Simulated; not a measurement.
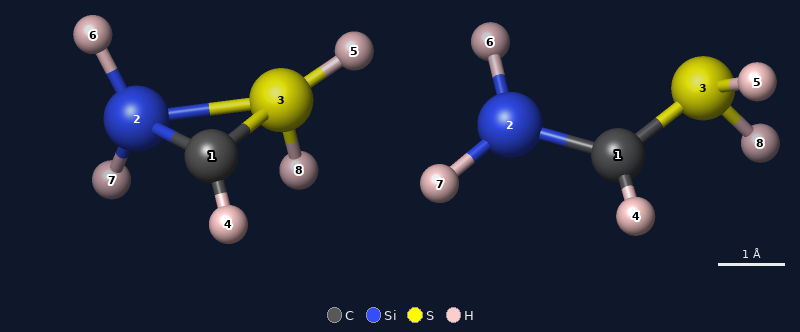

Two geometries of CH5SSi (charge +1), drawn at one scale. One is the start of a relaxation, the other its converged end. A ball-and-stick model, seen at a tilt.

The calculation used RKS PBE-D4/def2-SVP. (force threshold 0.03 eV/Å; at most 250 steps)

**Which of the two is the end point?**

The right one is the relaxed one. H7 moves most after the best rigid fit: 1.93 Å. Largest moves by element: H 1.93 Å, C 0.96 Å, S 0.44 Å, Si 0.42 Å. Some distances before and after: Si2–S3 2.240 → 3.025 Å, C1–S3 1.868 → 1.743 Å, C1–Si2 1.836 → 1.747 Å, S3–H8 1.350 → 1.382 Å. Among the angles between lasting bonds that change: Si2–C1–S3 74.4° → 120.2°, C1–S3–H5 142.7° → 104.8°, H5–S3–H8 102.8° → 92.3°. After 13 geometry steps the energy has fallen by 284.8 kJ/mol. Largest force component: 2.2 eV/Å at the start, 0.014 eV/Å at the end.

Cost: a run of the calculation behind this (8 atoms in its input) needed 8.5 s on 2 threads of Intel Xeon 6975P-C. Command: `dft run in.yaml --threads 2 --pin off --events-out ev --progress --plain --max-ram 4352MiB`. The host was shared with other jobs. The program was a development build.
